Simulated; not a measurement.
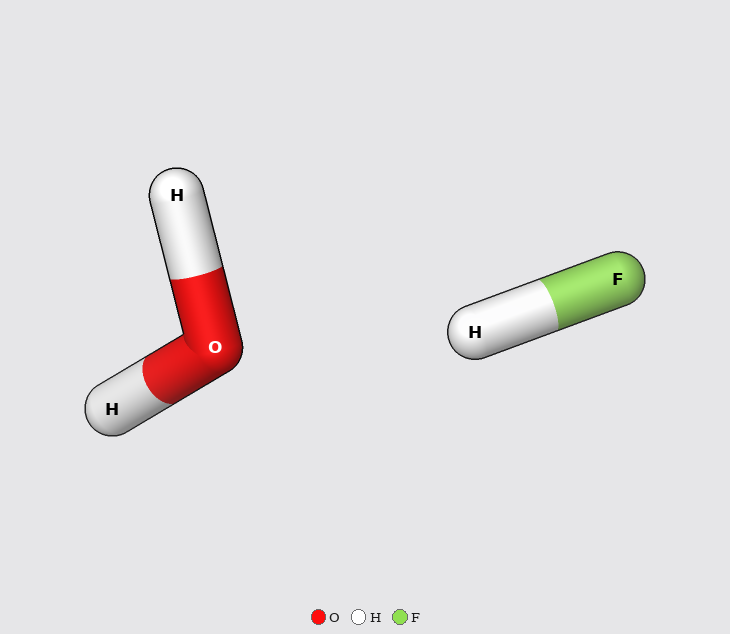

The picture shows the input geometry.

The calculation was set up as follows.

```yaml
crystal:
  periodic: [false, false, false]
  atoms:
    - {symbol: O, position_ang: [0.074700, 0.258900, -0.676200]}
    - {symbol: H, position_ang: [-0.683600, 0.095800, -1.243900]}
    - {symbol: H, position_ang: [0.744200, -0.409600, -0.857000]}
    - {symbol: F, position_ang: [-0.051300, -0.118200, 1.843300]}
    - {symbol: H, position_ang: [-0.084100, 0.173100, 0.933900]}
basis:
  gaussian: {orbitals: def2-SVP}
hamiltonian: {xc: pbe, dispersion: d4}
relax: {f_tol: 0.03, max_steps: 250}
```

Command:

```sh
dft run in.yaml --threads 2 --pin off --events-out ev --progress --plain --max-ram 5222MiB
```

What the program printed (its end):

```
mean field -4804.13939709 eV, -176.5488664805 hartree, gradient 7.2e-5 eV, S^2 0.000000; 1 other end points of the search recorded, 0 dependent functions left out
the calculation of the forces begins
reference -4804.13941552 eV, -176.5488671577 hartree; 10, 10 occupied and 33, 33 virtual orbitals, 465 factors
Total energy: -4804.16026455 eV, -176.5496333454 hartree
Atom 0 at     0.155420     0.342706    -0.745017 Å, force     0.002043    -0.001173    -0.000694 eV/Å
Atom 1 at    -0.713412     0.025467    -1.058730 Å, force     0.002098    -0.001451     0.005075 eV/Å
Atom 2 at     0.741847    -0.421768    -0.905586 Å, force    -0.002835     0.002599    -0.001989 eV/Å
Atom 3 at    -0.162724    -0.140571     1.796425 Å, force    -0.003756    -0.001220     0.003773 eV/Å
Atom 4 at    -0.021232     0.194166     0.913008 Å, force     0.002449     0.001246    -0.006165 eV/Å
Dipole moment:    -0.020945    -0.221031    -0.721317 e Å
```

Run time: the calculation behind this (5 atoms in its input) took 2.2 s of wall time on 2 threads of Intel Xeon Platinum 8375C. The host was shared, so the time is rough. The program was a development build.
